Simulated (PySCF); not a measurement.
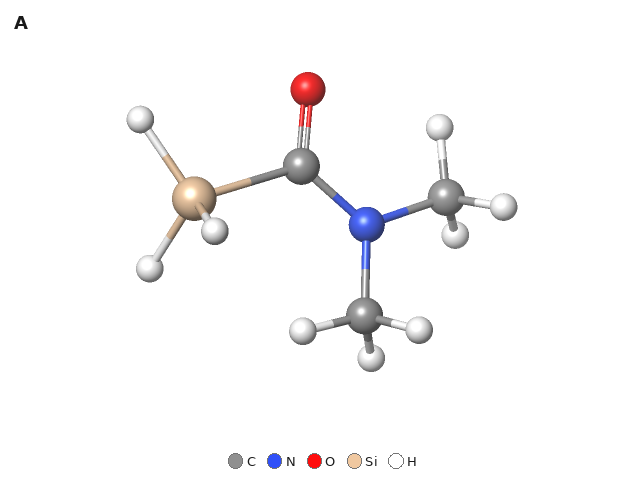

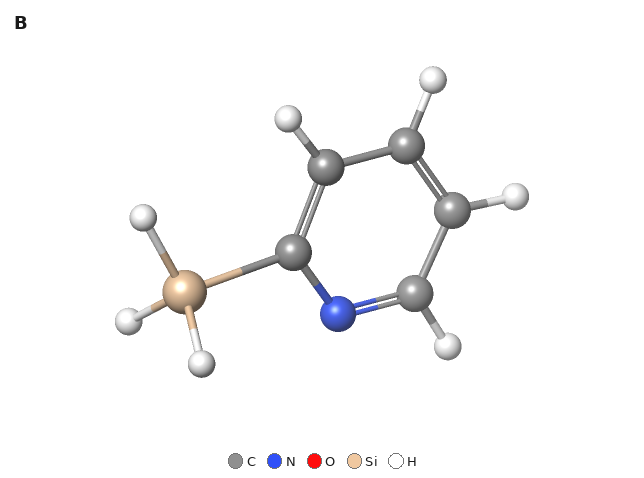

Two related species, optimised with GFN2-xTB; properties computed with PySCF 2.14.0. Both: charge 0, singlet.

Question: Identify both.

Answer: A is C3H9NOSi (CN(C)C(=O)[SiH3]), B is C5H7NSi ([SiH3]c1ccccn1).

Compare them. With PBE0/pcSseg-1: dipole moment (D), HOMO–LUMO gap (eV), HOMO energy (Kohn–Sham orbital) (eV), shielding of Si (ppm), Hirshfeld charge of Si (e), IAO charge of Si (e). With GFN2-xTB: mean Si–C length (Å), mean Si–H length (Å).

| quantity | A | B |
| --- | --- | --- |
| dipole moment (D) | 3.73 | 2.28 |
| HOMO–LUMO gap (eV) | 6.87 | 6.17 |
| HOMO energy (Kohn–Sham orbital) (eV) | −6.85 | −7.22 |
| shielding of Si (ppm) | 435.9 | 423.6 |
| Hirshfeld charge of Si (e) | 0.31 | 0.31 |
| IAO charge of Si (e) | 0.54 | 0.61 |
| mean Si–C length (Å) | 1.920 | 1.893 |
| mean Si–H length (Å) | 1.463 | 1.464 |

Each is one conformer, and no frequency run is at hand to confirm it as a minimum.

The geometry is semi-empirical. Around Si such bond lengths and angles can be off by a tenth of an ångström or more and by several degrees, and values that hang on the shape move with them.

Timing: of two timed runs behind this (PBE0/pcSseg-1 NMR shielding; inputs of 14 to 15 atoms), the shorter took 24 s of wall time and the longer 25 s, on one thread (processor not recorded).
